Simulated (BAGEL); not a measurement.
# GaH2SBr (SMILES [SH][GaH][Br]): HF/3-21G (density fitting with qzvpp-jkfit)

What is the vertical ionisation energy of GaH2SBr at HF/3-21G (density fitting with qzvpp-jkfit)? 

The results are computed with BAGEL 1.2.2.

2 further runs of the same task are left out: 1 that didn't finish, 1 set aside as unsound or not needed.

**1. Starting point**

GaH2SBr has 5 atoms, charge 0, and is taken as a singlet. SMILES: `[SH][GaH][Br]`. The shape comes from GFN2-xTB, which is rough for such elements, and wasn't checked as a minimum. This is one conformer, not always the lowest.

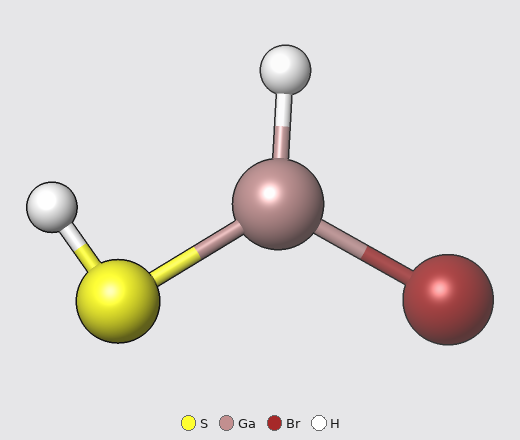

Viewed from a chosen angle; sulfur yellow, gallium pink, bromine red, hydrogen white.

**2. The energy at HF/3-21G (density fitting with qzvpp-jkfit)**

Contents of job.json:

```json
{ "bagel": [

{
  "title": "molecule",
  "basis": "3-21g",
  "df_basis": "qzvpp-jkfit",
  "angstrom": true,
  "geometry": [
    { "atom": "S", "xyz": [   -1.599360,   -0.436790,   -0.485620 ] },
    { "atom": "Ga", "xyz": [    0.473260,   -0.029060,    0.196350 ] },
    { "atom": "Br", "xyz": [    1.765040,   -1.724230,    1.004850 ] },
    { "atom": "H", "xyz": [   -1.797130,    0.816140,   -0.894170 ] },
    { "atom": "H", "xyz": [    1.158200,    1.373940,    0.178590 ] }
  ]
},
{
  "title": "hf"
},
{
  "title": "print",
  "file": "orbitals.molden",
  "orbitals": true
}

]}
```

On the command line:

```bash
$ BAGEL_NUM_THREADS=1 BAGEL job.json > job.out
```

The program printed:

```text
* using 1 threads per process

  ===============================================================
  ===============================================================

  *** Geometry ***

  { "atom" : "S", "xyz" : [     -3.022352,     -0.825413,     -0.917689 ] },
  { "atom" : "Ga", "xyz" : [      0.894332,     -0.054915,      0.371048 ] },
  { "atom" : "Br", "xyz" : [      3.335442,     -3.258322,      1.898891 ] },
  { "atom" : "H", "xyz" : [     -3.396084,      1.542281,     -1.689736 ] },
  { "atom" : "H", "xyz" : [      2.188681,      2.596370,      0.337486 ] },

  Number of auxiliary basis functions:      696

  Since a DF basis is specified, we compute 2- and 3-index integrals:
    o Being stored without compression. Storage requirement is 0.021 GB

  Number of basis functions:       61
  Number of electrons      :       84

    * METHOD: MOLECULE                             0.44

  *** RHF ***

  === Nuclear Repulsion ===
   481.4177893980

      * DIIS with orbital gradients will be used.

  === RHF iteration (3-21g) ===
      0      -4870.63439889          0.00785475           0.17
      1      -4870.68377049          0.00229137           0.16
      2      -4870.68832473          0.00056114           0.16
      3      -4870.68868005          0.00010025           0.16
      4      -4870.68869233          0.00002608           0.16
      5      -4870.68869330          0.00000778           0.16
      6      -4870.68869340          0.00000132           0.16
      7      -4870.68869340          0.00000026           0.16
      8      -4870.68869340          0.00000007           0.16
      9      -4870.68869340          0.00000003           0.16
     10      -4870.68869340          0.00000001           0.16
    * SCF iteration converged.

    * Permanent dipole moment:
           (   -0.056707,    -1.174969,     0.244177) a.u.

    * METHOD: HF                                   2.10

    * METHOD: PRINT                                0.01

  ===============================================================
```

Wall time 2.7 s (1 thread of Arm Neoverse V2, shared host); peak memory 0.14 GiB.

**3. The doublet cation**

Contents of calc.json:

```json
{ "bagel" : [

{
  "title" : "molecule",
  "basis" : "3-21g",
  "df_basis" : "qzvpp-jkfit",
  "angstrom" : "true",
  "geometry" : [
    { "atom" : "S", "xyz" : [   -1.599360,   -0.436790,   -0.485620 ] },
    { "atom" : "Ga", "xyz" : [    0.473260,   -0.029060,    0.196350 ] },
    { "atom" : "Br", "xyz" : [    1.765040,   -1.724230,    1.004850 ] },
    { "atom" : "H", "xyz" : [   -1.797130,    0.816140,   -0.894170 ] },
    { "atom" : "H", "xyz" : [    1.158200,    1.373940,    0.178590 ] }
  ]
},
{
  "title" : "uhf",
  "charge" : 1,
  "nopen" : 1
},
{
  "title" : "print",
  "file" : "orbitals.molden",
  "orbitals" : "true"
}

]}
```

On the command line:

```bash
$ BAGEL_NUM_THREADS=1 BAGEL calc.json > calc.out
```

The program printed:

```text
* using 1 threads per process

  ===============================================================
  ===============================================================

  *** Geometry ***

  { "atom" : "S", "xyz" : [     -3.022352,     -0.825413,     -0.917689 ] },
  { "atom" : "Ga", "xyz" : [      0.894332,     -0.054915,      0.371048 ] },
  { "atom" : "Br", "xyz" : [      3.335442,     -3.258322,      1.898891 ] },
  { "atom" : "H", "xyz" : [     -3.396084,      1.542281,     -1.689736 ] },
  { "atom" : "H", "xyz" : [      2.188681,      2.596370,      0.337486 ] },

  Number of auxiliary basis functions:      696

  Since a DF basis is specified, we compute 2- and 3-index integrals:
    o Being stored without compression. Storage requirement is 0.021 GB

  Number of basis functions:       61
  Number of electrons      :       84

    * METHOD: MOLECULE                             0.44

  *** Open-shell HF ***

  === Nuclear Repulsion ===
   481.4177893980

      * DIIS with orbital gradients will be used.

  === UHF iteration (3-21g) ===
      0      -4870.25236150          0.01757783           0.32
      1      -4870.32671071          0.00589358           0.32
      2      -4870.33490804          0.00228256           0.32
      3      -4870.33632293          0.00060228           0.32
      4      -4870.33666263          0.00023260           0.32
      5      -4870.33674372          0.00015561           0.32
      6      -4870.33678564          0.00011917           0.32
      7      -4870.33681121          0.00009518           0.32
      8      -4870.33684454          0.00003412           0.31
      9      -4870.33684906          0.00001068           0.31
     10      -4870.33685014          0.00000538           0.31
     11      -4870.33685057          0.00000229           0.31
     12      -4870.33685065          0.00000085           0.31
     13      -4870.33685066          0.00000032           0.31
     14      -4870.33685066          0.00000021           0.31
     15      -4870.33685067          0.00000016           0.31
     16      -4870.33685067          0.00000013           0.32
     17      -4870.33685067          0.00000008           0.32
     18      -4870.33685067          0.00000004           0.31
     19      -4870.33685067          0.00000002           0.31
     20      -4870.33685067          0.00000001           0.32
     21      -4870.33685067          0.00000001           0.32
    * SCF iteration converged.

    * S^2 (UHF) is 0.7554

    * Permanent dipole moment:
           (    2.677488,    -1.928387,     1.414333) a.u.

    * METHOD: UHF                                  7.26

    * METHOD: PRINT                                0.01

  ===============================================================
```

Run time: 8.1 s. Hardware: 1 thread of Arm Neoverse V2, shared host; peak memory 0.14 GiB.

**4. Summary of results**

Level: HF/3-21G (density fitting with qzvpp-jkfit).

| quantity | value |
| --- | --- |
| singlet GaH2SBr: total energy | -4870.68869 Eh |
| singlet GaH2SBr: dipole moment | 3.05 D |
| singlet GaH2SBr: HOMO energy | -10.87 eV |
| singlet GaH2SBr: LUMO energy | 1.05 eV |
| singlet GaH2SBr: HOMO–LUMO gap | 11.92 eV |
| doublet cation: total energy | -4870.33685 Eh |
| doublet cation: ⟨S²⟩ | 0.755 |
| vertical ionisation energy (to the doublet cation) | 9.574 eV |

The vertical ionisation energy comes to 9.57 eV (924 kJ/mol). −ε(HOMO) before ionisation, 10.87 eV, is 1.29 eV above this ionisation energy.
